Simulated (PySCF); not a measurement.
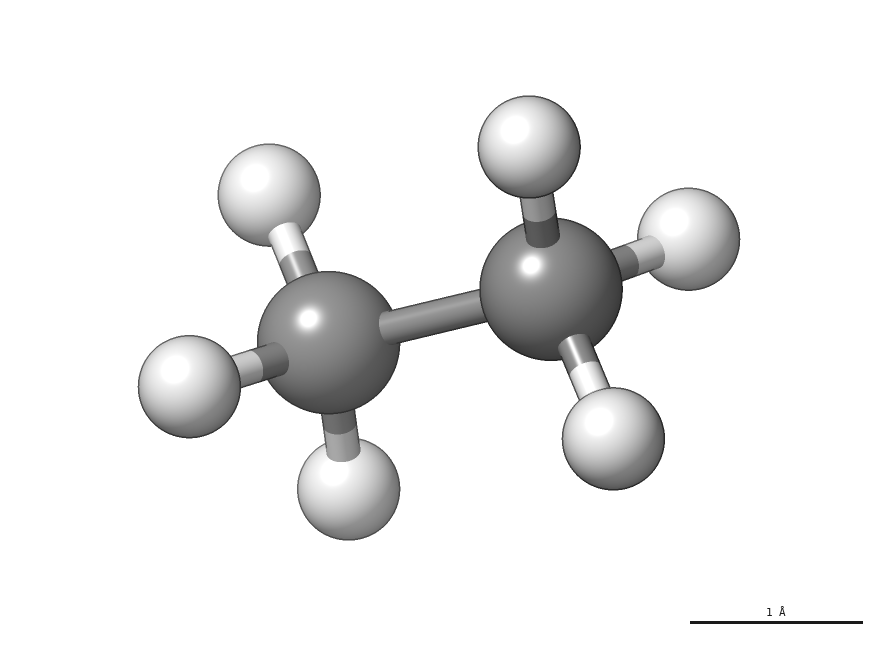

The picture shows a molecular structure as a ball-and-stick model. Every bond is drawn as one stick, whatever its order. Colours: carbon grey, hydrogen white.

The geometry was computed by an optimisation with PBE0-D3(BJ)/def2-SVP. No frequency run is at hand to confirm it as a minimum.

### Give the formula.

C₂H₆, 8 atoms: 2 carbon and 6 hydrogen.

### Write the SMILES.

CC

Cost: the PBE0-D3(BJ)/def2-SVP geometry optimisation behind this (8 atoms in its input) took 7.5 s of wall time on one thread of Arm Neoverse N1, with a peak memory of 0.27 GiB. The host was shared with other jobs.
